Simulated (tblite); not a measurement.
**CH4OSSi: energy and gradient calculation**

- system: CH4OSSi, multiplicity 3
- method: GFN2-xTB, R-SCC (tblite 0.8.0)

The geometry is that of the parent species in another charge or spin state. The geometry comes from this level: GFN2-xTB.

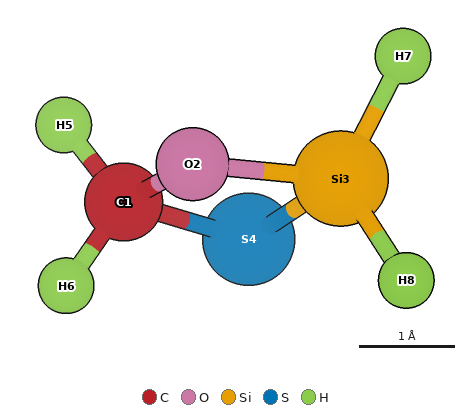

Figure 1. The input geometry (ball-and-stick view, seen at a tilt; atoms are numbered from 1 in the order of the input). Bond lengths as drawn: C–H 1.09 Å, C–O 1.40 Å, C–S 1.83 Å, H–Si 1.45 Å, O–Si 1.65 Å and S–Si 2.16 Å.

The input (run.py):
```python
"""GFN2-xTB energy and gradient"""
import json
import numpy as np
from tblite.interface import Calculator
from tblite.interface import symbols_to_numbers

symbols = list(map(str, np.loadtxt("start.xyz", skiprows=2, usecols=0, dtype=str, ndmin=1)))
numbers = np.array(symbols_to_numbers(symbols))
positions = np.loadtxt("start.xyz", skiprows=2, usecols=(1, 2, 3), ndmin=2) / 0.52917721

tb = Calculator("GFN2-xTB", numbers, positions, charge=0, uhf=2)
tb.set("accuracy", 0.1)
sp = tb.singlepoint()

print(f"Total energy: {sp.get('energy') * 2625.4996:.8f} kJ/mol")
eps = np.atleast_2d(sp.get("orbital-energies")) * 27.211386
occ = np.atleast_2d(sp.get("orbital-occupations"))
filled = occ.sum(axis=0) if eps.shape[0] == 1 else occ[0]
homo = np.nonzero(filled > 0.5)[0].max()
print("  MO   occupation   energy/eV")
for i in range(max(0, homo - 4), min(eps.shape[1], homo + 5)):
    print(f"{i + 1:4d} {filled[i]:10.4f} {eps[0, i]:12.4f}")
mu = sp.get("dipole") * 2.541746
print(f"dipole: {np.linalg.norm(mu):.4f} D, components " + " ".join(f"{c:.4f}" for c in mu))
q = sp.get("charges")
g = sp.get("gradient")
print("atom     charge      dE/dx        dE/dy        dE/dz   (Eh/bohr)")
for i, s in enumerate(symbols):
    print(f"{s:<2}{i + 1:<3} {q[i]:9.4f} {g[i, 0]:12.7f} {g[i, 1]:12.7f} {g[i, 2]:12.7f}")
print(f"gradient norm {np.linalg.norm(g):.6f} Eh/bohr")
out = {k: np.asarray(sp.get(k)).tolist() for k in ("energy", "gradient", "charges", "dipole", "orbital-energies", "orbital-occupations")}
out.update(symbols=symbols, positions=(positions * 0.529177210903).tolist())
json.dump(out, open("results.json", "w"))
```

File start.xyz:
```
8

C     -0.418170     1.070460    -0.184810
O      0.322740     0.439790     0.819010
Si     0.460240    -1.098400     0.245540
S     -0.684170    -0.276590    -1.387250
H      0.147090     1.886640    -0.635680
H     -1.368720     1.439370     0.201900
H      1.828580    -1.419530    -0.113180
H     -0.287590    -2.041740     1.054480
```

Hardware: 1 thread of Intel Xeon @ 2.70GHz, 189 GiB of memory available, shared host.

Run as:
```bash
python run.py
```

Output:
```
------------------------------------------------------------
  cycle        total energy    energy error   density error
------------------------------------------------------------
      1     -12.83232364864  -1.2920278E+01   3.9975961E-01
      2     -12.93251794877  -1.0019430E-01   2.2874481E-01
      3     -12.95809906994  -2.5581121E-02   2.1290554E-01
      4     -13.08289466373  -1.2479559E-01   1.2610274E-01
      5     -13.11032581055  -2.7431147E-02   5.5445620E-02
      6     -13.10282658388   7.4992267E-03   7.7053026E-02
      7     -13.10831137614  -5.4847923E-03   5.0233090E-02
      8     -13.11049276945  -2.1813933E-03   3.7990567E-02
      9     -13.10991975797   5.7301148E-04   3.5479215E-02
     10     -13.11165707845  -1.7373205E-03   5.2362837E-03
     11     -13.11173014032  -7.3061864E-05   2.2903253E-03
     12     -13.11173319514  -3.0548232E-06   1.3286795E-03
     13     -13.11173554126  -2.3461155E-06   4.7911120E-04
     14     -13.11173529242   2.4883947E-07   8.5371267E-04
     15     -13.11173637643  -1.0840160E-06   1.4758226E-04
     16     -13.11173635710   1.9333537E-08   1.2922848E-04
     17     -13.11173639414  -3.7040920E-08   3.6712380E-05
     18     -13.11173639731  -3.1730636E-09   6.4472088E-06
     19     -13.11173639729   2.6012970E-11   6.0527775E-06
     20     -13.11173639734  -4.8945736E-11   1.1679211E-06
------------------------------------------------------------

 total:                                   0.006 sec
Total energy: -34424.85866651 kJ/mol
  MO   occupation   energy/eV
   9     2.0000     -12.2206
  10     2.0000     -11.9961
  11     1.9963     -11.4155
  12     1.0037     -11.1263
  13     0.9903      -6.1684
  14     0.0097      -5.9293
  15     0.0000      -4.6029
  16     0.0000      -3.4546
  17     0.0000      -2.4858
dipole: 0.7146 D, components 0.0456 0.5915 0.3983
atom     charge      dE/dx        dE/dy        dE/dz   (Eh/bohr)
C 1      0.1038   -0.0063618    0.0022523   -0.0103699
O 2     -0.3912    0.0005940    0.0017877    0.0020644
Si3      0.4700   -0.0357634    0.0261204   -0.0506810
S 4     -0.2172    0.0348452   -0.0186134    0.0531153
H 5      0.0514    0.0013890   -0.0032930    0.0019572
H 6      0.0514    0.0022847   -0.0029677    0.0014625
H 7     -0.0342    0.0030795   -0.0022298    0.0003697
H 8     -0.0341   -0.0000672   -0.0030564    0.0020818
gradient norm 0.095570 Eh/bohr
```

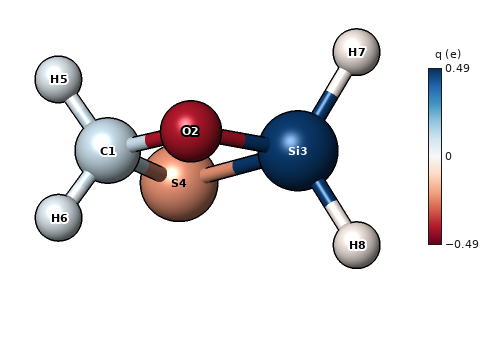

Figure 2. Mulliken charges, as the colour of each atom (ball-and-stick view, seen at a tilt; atoms are numbered from 1 in the order of the input). By element: C +0.10, O −0.39, Si +0.47, S −0.22 and H −0.03 to +0.05 e.

Summary:

- outcome: converged
- total energy: −13.111736 hartree
- basis functions: 30
- largest force: 3.461 eV/Å
- dipole moment: 0.71 D
- peak memory: 0.066 GiB

The record of the run, not the program, notes: no spin polarisation.

Cost: the tblite run behind this (8 atoms in its input) took 0.21 s of wall time on one thread of Intel Xeon at 2.7 GHz. The machine was shared with other jobs, which can slow a run.
